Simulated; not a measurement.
**TiSiNH8ClO3: geometry relaxation**

System: TiSiNH8ClO3.
Method: RKS PBE/def2-SVP.

The input holds or restrains some coordinates. It belongs to a series of runs on one base structure; here: pulled along the bonds that form and break, towards end A. Figures and captions count atoms from 1; the log counts them from 0 in places.

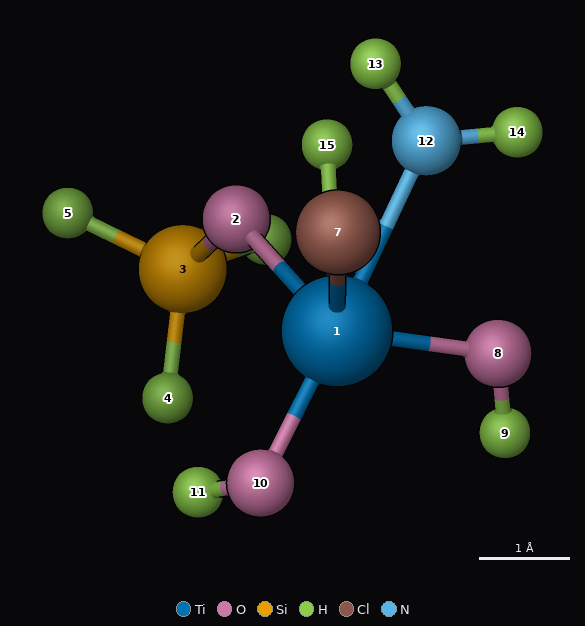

*The structure as given in the input (ball-and-stick view, seen at a tilt; atoms are numbered from 1 in the order of the input). Sticks mark near contacts.*

Input file
```yaml
crystal:
  periodic: [false, false, false]
  atoms:
    - { symbol: Ti, position_ang: [0.0, 0.0, 0.0] }
    - { symbol: O, position_ang: [0.0, 0.0, 2.27] }
    - { symbol: Si, position_ang: [-1.3147, -0.4067, 3.2336] }
    - { symbol: H, position_ang: [-2.239, -1.2403, 2.4704] }
    - { symbol: H, position_ang: [-0.8506, -1.1432, 4.4057] }
    - { symbol: H, position_ang: [-1.9987, 0.8095, 3.6633] }
    - { symbol: Cl, position_ang: [2.2349, 0.0, -0.7892] }
    - { symbol: O, position_ang: [-0.9043, 1.5667, -0.6394] }
    - { symbol: H, position_ang: [-1.8621, 1.336, -0.8617] }
    - { symbol: O, position_ang: [-0.9043, -1.5667, -0.6394] }
    - { symbol: H, position_ang: [-1.359, -2.0324, 0.133] }
    - { symbol: "N", position_ang: [1.2377, 1.8665, 0.7442] }
    - { symbol: H, position_ang: [2.0943, 1.7261, 1.3526] }
    - { symbol: H, position_ang: [0.937, 2.8453, 0.47] }
    - { symbol: H, position_ang: [0.7487, 1.1291, 1.8913] }
basis:
  gaussian: { orbitals: def2-SVP }
hamiltonian:
  xc: pbe
relax:
  f_tol: 0.15
  max_steps: 25
  restrain:
    - { distance: [0, 11], at: 3.26, k: 30.0 }
    - { distance: [14, 1], at: 2.21, k: 30.0 }
    - { distance: [0, 1], at: 1.92, k: 30.0 }
    - { distance: [14, 11], at: 1.06, k: 30.0 }
```

Hardware: 4 threads of AMD EPYC (Zen 5), 32 GiB of memory available, shared host.

Launch command:
```bash
dft run input.yaml --threads 4 --pin off --max-ram 5120MiB --backend cpu --events-out ev --progress --plain --runs-dir out
```

The program's output
```
The last accepted step is kept in [file] (removed where the run ends without a failure and the disk answers)
Engine: dft, x86_64-unknown-linux-gnu
Functional definition: PBE
  parameter kappa = 0.804
  parameter beta = 0.06672455060314922
  exchange = pbe_x(kappa = kappa, mu = beta*pi^2/3)
  correlation = pbe_c(beta = beta)
1836 factors; their error is unknown
mean field evaluation 1: about -51215.7820 eV, gradient 1.1e2 eV
mean field evaluation 2: about -50551.1434 eV, gradient 4.6e2 eV
mean field evaluation 4: about -50899.0731 eV, gradient 4.0e2 eV
mean field evaluation 8: about -51219.9848 eV, gradient 9.3e1 eV
mean field evaluation 16: about -51242.1009 eV, gradient 2.0e-5 eV
mean field -51242.10087880 eV, -1883.1124741523 hartree, gradient 2.0e-5 eV, S^2 0.000000; 3 other end points of the search recorded, 0 dependent functions left out
the calculation of the forces begins
reference -51242.10097599 eV, -1883.1124777240 hartree; 46, 46 occupied and 117, 117 virtual orbitals, 1836 factors
relax step   1: F+E_penalty+E_count = -51242.10087880 eV  Δ(F+E_penalty+E_count) = +0.000e0 eV  max|allowed force component| = 3.855e0 eV/Å  E_restraint = 25.93313539 eV  max|allowed force component, restraints' pulls added| = 2.694e1 eV/Å  Δτ_max = 0.0000 Å  (113 SCF iters, accepted)
  distance Ti 0 - N 11 = 2.3600 Å
  distance H 14 - O 1 = 1.4067 Å
  distance Ti 0 - O 1 = 2.2700 Å
  distance H 14 - N 11 = 1.4487 Å
these checks for a lower state are left out or cut short: starts, cluster_reference, orbital_swaps, neighbouring_geometries, increment
1836 factors; their error is unknown
mean field evaluation 32: about -51241.8221 eV, gradient 1.6e1 eV
mean field -51242.68733245 eV, -1883.1340259266 hartree, gradient 1.9e-5 eV, S^2 0.000000; 0 other end points of the search recorded, 0 dependent functions left out
[... from here on the field's lines of each further geometry are left out, up to the last ...]
relax step   2: F+E_penalty+E_count = -51242.68733245 eV  Δ(F+E_penalty+E_count) = -5.865e-1 eV  max|allowed force component| = 3.846e0 eV/Å  E_restraint = 11.28851110 eV  max|allowed force component, restraints' pulls added| = 1.850e1 eV/Å  Δτ_max = 0.1999 Å  (47 SCF iters, accepted)
relax step   3: F+E_penalty+E_count = -51243.22842372 eV  Δ(F+E_penalty+E_count) = -5.411e-1 eV  max|allowed force component| = 5.557e0 eV/Å  E_restraint = 3.47754151 eV  max|allowed force component, restraints' pulls added| = 7.209e0 eV/Å  Δτ_max = 0.1948 Å  (44 SCF iters, accepted)
relax step   4: F+E_penalty+E_count = -51244.07421311 eV  Δ(F+E_penalty+E_count) = -8.458e-1 eV  max|allowed force component| = 4.729e0 eV/Å  E_restraint = 0.62945611 eV  max|allowed force component, restraints' pulls added| = 3.637e0 eV/Å  Δτ_max = 0.1947 Å  (42 SCF iters, accepted)
relax step   5: F+E_penalty+E_count = -51245.02438121 eV  Δ(F+E_penalty+E_count) = -9.502e-1 eV  max|allowed force component| = 2.148e0 eV/Å  E_restraint = 0.07894093 eV  max|allowed force component, restraints' pulls added| = 1.884e0 eV/Å  Δτ_max = 0.1949 Å  (40 SCF iters, accepted)
relax step   6: F+E_penalty+E_count = -51245.43957584 eV  Δ(F+E_penalty+E_count) = -4.152e-1 eV  max|allowed force component| = 1.521e0 eV/Å  E_restraint = 0.03023084 eV  max|allowed force component, restraints' pulls added| = 1.746e0 eV/Å  Δτ_max = 0.1948 Å  (40 SCF iters, accepted)
relax step   7: F+E_penalty+E_count = -51245.59189045 eV  Δ(F+E_penalty+E_count) = -1.523e-1 eV  max|allowed force component| = 1.211e0 eV/Å  E_restraint = 0.03641626 eV  max|allowed force component, restraints' pulls added| = 8.292e-1 eV/Å  Δτ_max = 0.2000 Å  (36 SCF iters, accepted)
relax step   8: F+E_penalty+E_count = -51245.63535220 eV  Δ(F+E_penalty+E_count) = -4.346e-2 eV  max|allowed force component| = 1.276e0 eV/Å  E_restraint = 0.02605281 eV  max|allowed force component, restraints' pulls added| = 4.246e-1 eV/Å  Δτ_max = 0.2000 Å  (40 SCF iters, accepted)
relax step   9: F+E_penalty+E_count = -51245.66185147 eV  Δ(F+E_penalty+E_count) = -2.650e-2 eV  max|allowed force component| = 1.332e0 eV/Å  E_restraint = 0.02869396 eV  max|allowed force component, restraints' pulls added| = 1.724e-1 eV/Å  Δτ_max = 0.0994 Å  (35 SCF iters, accepted)
relax step  10: F+E_penalty+E_count = -51245.66994391 eV  Δ(F+E_penalty+E_count) = -8.092e-3 eV  max|allowed force component| = 1.351e0 eV/Å  E_restraint = 0.02966764 eV  max|allowed force component, restraints' pulls added| = 1.452e-1 eV/Å  Δτ_max = 0.0663 Å  (34 SCF iters, accepted)
relax step  11: F+E_penalty+E_count = -51245.66801457 eV  Δ(F+E_penalty+E_count) = +1.929e-3 eV  max|allowed force component| = 1.302e0 eV/Å  E_restraint = 0.03104503 eV  max|allowed force component, restraints' pulls added| = 6.783e-1 eV/Å  Δτ_max = 0.1969 Å  (34 SCF iters, rejected (line search))
the calculation of the forces begins
reference -51245.68420667 eV, -1883.2441590227 hartree; 46, 46 occupied and 117, 117 virtual orbitals, 1836 factors
relax step  12: F+E_penalty+E_count = -51245.68411215 eV  Δ(F+E_penalty+E_count) = -1.417e-2 eV  max|allowed force component| = 1.282e0 eV/Å  E_restraint = 0.03107972 eV  max|allowed force component, restraints' pulls added| = 1.395e-1 eV/Å  Δτ_max = 0.0954 Å  (35 SCF iters, accepted)
```

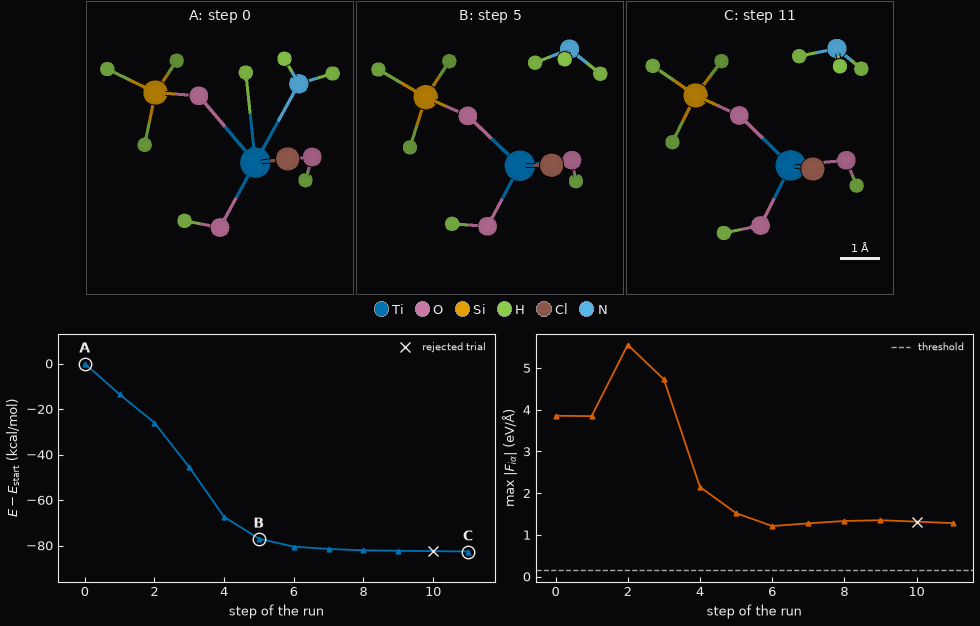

*Frames of the restrained relaxation (ball-and-stick view, seen at a tilt) above the curves, on which the letters mark them (the first geometry is step 0 here and step 1 in the log).*

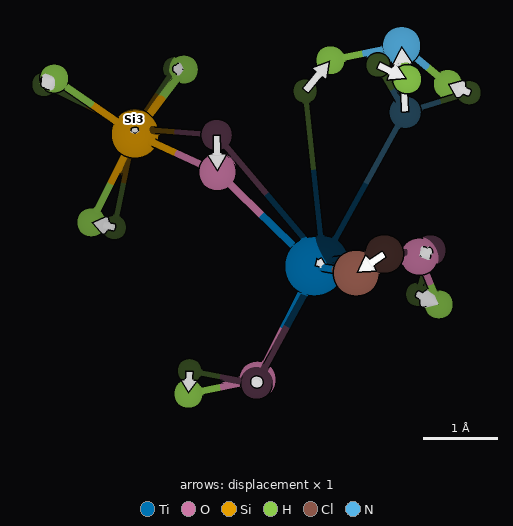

*Start (faint) and end (solid) with the displacements as white arrows, at true length (ball-and-stick view, seen at a tilt). The two geometries are laid on each other by the best rigid fit.*

The energy falls by 82.6 kcal/mol in 11 geometry steps. Largest force component: 3.9 eV/Å at the start, 1.3 eV/Å at the end. The line search rejected the trial step at point 10 (counted from 0) and went back. The largest move after the best rigid fit is that of N12, 0.91 Å. By element the largest moves are N 0.91 Å, H 0.54 Å, O 0.51 Å, Cl 0.47 Å, Ti 0.14 Å, Si 0.09 Å. Among the contacts that change: Ti1–N12 2.360 → 3.253 Å, Ti1–H15 2.326 → 2.814 Å, N12–H15 1.449 → 1.043 Å, Ti1–O2 2.270 → 1.878 Å. New bonds form: N12–H15 (1.45 → 1.04 Å). Bonds break: Ti1–N12 (2.36 → 3.25 Å). Among the angles that change: Ti1–O2–Si3 125.0° → 144.8°, Ti1–O10–H11 109.5° → 129.2°, Ti1–O8–H9 109.5° → 125.8°. (Atoms are counted from 1 in the order of the input.)

```
  distance Ti 0 - N 11 = 3.2532 Å
  distance H 14 - O 1 = 2.2113 Å
  distance Ti 0 - O 1 = 1.8783 Å
  distance H 14 - N 11 = 1.0431 Å
1836 factors; their error is unknown
mean field -51245.68411215 eV, -1883.2441555491 hartree, gradient 1.5e-5 eV, S^2 0.000000; 1 other end points of the search recorded, 0 dependent functions left out
the calculation of the forces begins
reference -51245.68420667 eV, -1883.2441590227 hartree; 46, 46 occupied and 117, 117 virtual orbitals, 1836 factors
Total energy: -51245.68420667 eV, -1883.2441590227 hartree
Atom 0 at    -0.066466    -0.124936     0.027549 Å, force    -0.023567     0.043127     1.273923 eV/Å
Atom 1 at    -0.224782    -0.259271     1.894330 Å, force     0.041549     0.020420    -1.281608 eV/Å
Atom 2 at    -1.299708    -0.455751     3.169180 Å, force    -0.028218    -0.018745     0.031419 eV/Å
Atom 3 at    -2.415759    -1.384681     2.747970 Å, force     0.025466     0.011687     0.001661 eV/Å
Atom 4 at    -0.581989    -1.058962     4.343153 Å, force    -0.003319     0.006741     0.000567 eV/Å
Atom 5 at    -1.892370     0.871406     3.558672 Å, force    -0.005941    -0.012380     0.012274 eV/Å
Atom 6 at     2.020098    -0.416599    -0.726288 Å, force    -0.013511    -0.001724     0.012487 eV/Å
Atom 7 at    -0.829769     1.361547    -0.628018 Å, force    -0.103198    -0.012976    -0.056555 eV/Å
Atom 8 at    -1.630949     1.394727    -1.187685 Å, force     0.120235    -0.007988     0.060515 eV/Å
Atom 9 at    -1.055566    -1.472749    -0.580421 Å, force    -0.049723    -0.080729     0.139479 eV/Å
Atom 10 at    -1.425416    -2.236741    -0.094802 Å, force     0.052377     0.095762    -0.115345 eV/Å
Atom 11 at     1.415515     2.384995     1.472341 Å, force    -0.273850    -0.527665     0.045771 eV/Å
Atom 12 at     2.153590     1.893276     0.942939 Å, force    -0.119306     0.085847     0.054176 eV/Å
Atom 13 at     0.752436     2.752234     0.773055 Å, force     0.069681    -0.043294     0.059270 eV/Å
Atom 14 at     0.901036     1.641405     1.992424 Å, force     0.311324     0.441918    -0.238032 eV/Å
Dipole moment:    -0.840446    -0.387488    -0.104767 e Å
```

Trajectory as extended XYZ (Å, eV, eV/Å), 7 of the 12 frames kept, from step=1 to step=12
```
15
Properties=species:S:1:pos:R:3:forces:R:3 step=1 energy=-51242.10088
Ti    0.0000    0.0000    0.0000    1.4497   2.1947  -0.2814
O     0.0000    0.0000    2.2700    0.3992  -0.0048  -2.5535
Si   -1.3147   -0.4067    3.2336    0.8732   0.4850  -0.2050
H    -2.2390   -1.2403    2.4704   -0.6162  -0.5644  -0.5168
H    -0.8506   -1.1432    4.4057    0.1888  -0.4659   0.6719
H    -1.9987    0.8095    3.6633   -0.5208   0.6580   0.2829
Cl    2.2349    0.0000   -0.7892   -1.2416  -1.3791  -0.4054
O    -0.9043    1.5667   -0.6394   -0.7528  -2.5791   0.3537
H    -1.8621    1.3360   -0.8617    1.1165   0.3200   0.0565
O    -0.9043   -1.5667   -0.6394    0.2462   1.2863   2.3086
H    -1.3590   -2.0324    0.1330    0.4191   0.3076  -1.1450
N     1.2377    1.8665    0.7442   -0.9628  -1.8659   3.8554
H     2.0943    1.7261    1.3526   -0.0583   1.0350  -1.7192
H     0.9370    2.8453    0.4700    0.3048  -1.0865   1.0949
H     0.7487    1.1291    1.8913   -0.8450   1.6590  -1.7975
15
Properties=species:S:1:pos:R:3:forces:R:3 step=3 energy=-51243.22842
Ti   -0.1341   -0.2025    0.0373    3.6425   5.5575   1.5354
O    -0.1230   -0.2208    2.0863    0.2788   0.0880  -2.6657
Si   -1.3178   -0.4137    3.2284    0.1039  -0.2565  -0.4893
H    -2.2622   -1.2546    2.4673   -0.8557  -0.4713   0.0018
H    -0.8452   -1.1512    4.4188    0.2115  -0.1872   0.3773
H    -2.0047    0.8236    3.6668   -0.0955   0.4309   0.0772
Cl    2.1819   -0.0354   -0.7889   -1.7358  -1.1008   0.1155
O    -0.9037    1.4826   -0.6156   -0.0777  -2.6934   0.8105
H    -1.8505    1.3410   -0.8650    0.3618   0.1782  -0.1157
O    -0.9265   -1.5865   -0.6257   -1.0341  -1.1966  -0.0080
H    -1.3651   -2.0441    0.1240   -0.2917  -0.5317  -0.1943
N     1.3349    2.0513    0.9747   -2.5126  -2.4815   1.6903
H     2.1945    1.7698    1.3531    3.1154   1.0552  -0.7960
H     0.9492    2.8685    0.5008    0.4280  -0.0538   0.6859
H     0.8923    1.4619    1.7420   -1.5387   1.6630  -1.0249
15
Properties=species:S:1:pos:R:3:forces:R:3 step=5 energy=-51245.02438
Ti   -0.0941   -0.2137    0.0175    1.3302   2.1484   1.0305
O    -0.1860   -0.3203    1.9169    0.0295   0.2284  -1.0918
Si   -1.3163   -0.4449    3.1685   -0.1094  -0.1789  -0.2847
H    -2.3410   -1.2902    2.4882   -0.5037  -0.2422   0.1741
H    -0.8212   -1.1470    4.4072    0.2096   0.0230  -0.1904
H    -1.9762    0.8324    3.6442    0.2500   0.0182  -0.2443
Cl    2.0614   -0.1241   -0.7806   -0.7813  -0.4754   0.0953
O    -0.9097    1.3352   -0.5631   -0.2907  -1.0507   0.2204
H    -1.8440    1.3374   -0.8795    0.4532  -0.0090   0.0495
O    -0.9767   -1.6198   -0.6085   -0.1901  -0.1015   0.1351
H    -1.4043   -2.1079    0.1211   -0.2387  -0.3866  -0.0435
N     1.4349    2.2981    1.2564   -0.3146  -0.7465   1.3019
H     2.3729    1.8514    1.2398   -0.7256   0.7555  -0.8703
H     1.0083    2.8627    0.4983    0.6701  -0.8904   0.3617
H     0.8118    1.6407    1.7779    0.2114   0.9075  -0.6435
15
Properties=species:S:1:pos:R:3:forces:R:3 step=7 energy=-51245.59189
Ti   -0.0534   -0.1428   -0.0113    0.0672   0.0650   1.2109
O    -0.1750   -0.3335    1.8521   -0.0679   0.1204  -0.9679
Si   -1.2913   -0.4177    3.1135    0.0339  -0.0105  -0.0126
H    -2.4354   -1.2847    2.6448   -0.0369  -0.0034   0.0611
H    -0.6626   -1.0359    4.3355    0.0035   0.0072  -0.1049
H    -1.8240    0.9472    3.4886    0.0664  -0.0934  -0.1003
Cl    1.9807   -0.2624   -0.9038    0.1299   0.0011  -0.0056
O    -0.9460    1.3045   -0.5806   -0.3087  -0.0003  -0.0756
H    -1.8490    1.3076   -0.9650    0.3162   0.0238   0.0697
O    -0.9618   -1.5489   -0.6180   -0.2555  -0.2472   0.3057
H    -1.3767   -2.1913   -0.0007    0.0977   0.1132  -0.2808
N     1.3874    2.3733    1.4985   -0.3461  -0.2613  -0.4733
H     2.2964    1.9082    1.3208   -0.4105   0.0406  -0.0057
H     0.9657    2.5868    0.5641    0.2645  -0.1431   0.6948
H     0.7650    1.6794    1.9659    0.4462   0.3879  -0.3157
15
Properties=species:S:1:pos:R:3:forces:R:3 step=8 energy=-51245.63535
Ti   -0.0133   -0.1430   -0.0019   -0.4744   0.0573   1.2764
O    -0.2032   -0.3129    1.8632    0.2001   0.0747  -1.1909
Si   -1.3007   -0.4346    3.1305    0.0257  -0.0145  -0.0442
H    -2.4491   -1.3169    2.6987    0.0108  -0.0030   0.0232
H    -0.6263   -1.0444    4.3264   -0.0046  -0.0161  -0.0067
H    -1.8361    0.9227    3.4980   -0.0092  -0.0010  -0.0089
Cl    2.0149   -0.3486   -0.9179    0.0436  -0.0115   0.0875
O    -0.8651    1.3234   -0.5946   -0.0840  -0.0432  -0.0869
H    -1.7214    1.3399   -1.0701    0.2117  -0.0150   0.0970
O    -1.0302   -1.4953   -0.5671   -0.0509  -0.3002   0.2734
H    -1.3986   -2.2162   -0.0058    0.1528   0.3241  -0.3037
N     1.3755    2.3837    1.5087   -0.2549  -0.5402   0.1344
H     2.2258    1.9170    1.1605   -0.1018   0.0362  -0.0395
H     0.8291    2.6694    0.6847    0.0064   0.0072   0.0274
H     0.8185    1.6458    1.9912    0.3285   0.4452  -0.2384
15
Properties=species:S:1:pos:R:3:forces:R:3 step=10 energy=-51245.66994
Ti   -0.0457   -0.1387    0.0031   -0.0828   0.0753   1.3511
O    -0.1983   -0.2808    1.8714    0.0469  -0.0034  -1.2615
Si   -1.2870   -0.4398    3.1401   -0.0133  -0.0071   0.0295
H    -2.4227   -1.3432    2.7166    0.0231   0.0027   0.0059
H    -0.5932   -1.0447    4.3275   -0.0041  -0.0085  -0.0072
H    -1.8484    0.9045    3.5167   -0.0121  -0.0060   0.0023
Cl    2.0257   -0.3909   -0.7958    0.0161  -0.0092   0.0173
O    -0.8399    1.3445   -0.6211   -0.0719  -0.0100  -0.0464
H    -1.6761    1.3764   -1.1251    0.0899  -0.0009   0.0235
O    -1.0428   -1.4925   -0.5825   -0.0441  -0.0985   0.1452
H    -1.4235   -2.2191   -0.0487    0.0507   0.0925  -0.1436
N     1.3867    2.3767    1.4905   -0.2851  -0.4349   0.3337
H     2.1641    1.8830    1.0372    0.0373  -0.0339  -0.0802
H     0.7595    2.6986    0.7454   -0.0632   0.0254  -0.0784
H     0.8615    1.6558    2.0290    0.3126   0.4166  -0.2911
15
Properties=species:S:1:pos:R:3:forces:R:3 step=12 energy=-51245.68411
Ti   -0.0665   -0.1249    0.0275   -0.0236   0.0431   1.2739
O    -0.2248   -0.2593    1.8943    0.0415   0.0204  -1.2816
Si   -1.2997   -0.4558    3.1692   -0.0282  -0.0187   0.0314
H    -2.4158   -1.3847    2.7480    0.0255   0.0117   0.0017
H    -0.5820   -1.0590    4.3432   -0.0033   0.0067   0.0006
H    -1.8924    0.8714    3.5587   -0.0059  -0.0124   0.0123
Cl    2.0201   -0.4166   -0.7263   -0.0135  -0.0017   0.0125
O    -0.8298    1.3615   -0.6280   -0.1032  -0.0130  -0.0566
H    -1.6309    1.3947   -1.1877    0.1202  -0.0080   0.0605
O    -1.0556   -1.4727   -0.5804   -0.0497  -0.0807   0.1395
H    -1.4254   -2.2367   -0.0948    0.0524   0.0958  -0.1153
N     1.4155    2.3850    1.4723   -0.2738  -0.5277   0.0458
H     2.1536    1.8933    0.9429   -0.1193   0.0858   0.0542
H     0.7524    2.7522    0.7731    0.0697  -0.0433   0.0593
H     0.9010    1.6414    1.9924    0.3113   0.4419  -0.2380
```

Key numbers

```csv
quantity,value
outcome,converged under the restraints of the input
total energy,−51245.6842 eV
mean-field energy,−51245.6842 eV
"largest force (length of the vector) at the end, held atoms and coordinates included",1.282 eV/Å
wall time,17 s (CPU time 63 s)
peak memory,0.3 GiB
```
